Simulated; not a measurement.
# How bonds meet in amorphous carbon

Amorphous carbon at 2.40 g/cm³. 207 atoms were held at 6000 K as a melt, then quenched to 300 K at 200 K/ps, with Tersoff's potential (1989). After that cell and atoms were relaxed with LDA, which took the density from 2.00 to 2.40 g/cm³.

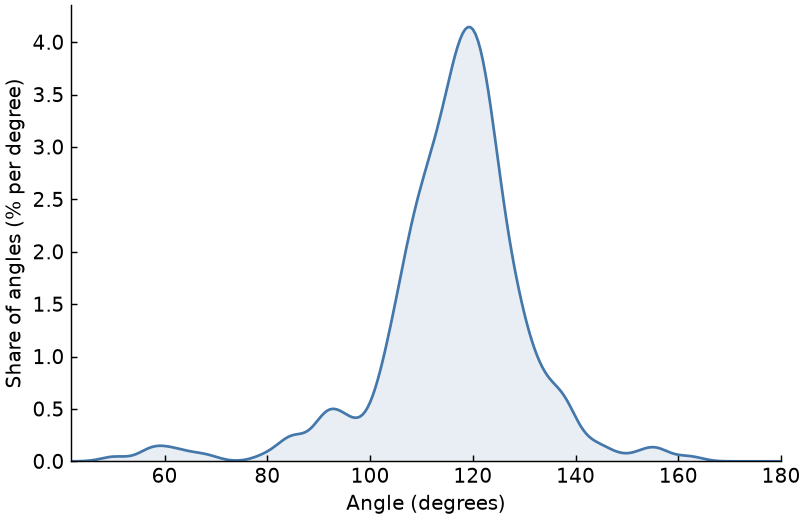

The C–C–C angles average 116.2° with a standard deviation of 14.5°; 82 % of the atoms have three neighbours, 16 % four and 1 % two. The curve is smoothed by 2.5°.

Values given without a source come from calculations.

Run time: 28 min on 8 threads of Arm Neoverse V1, shared host (cell relaxation, LDA, C, 207 atoms, k-mesh 1×1×1, cutoff 420 eV).
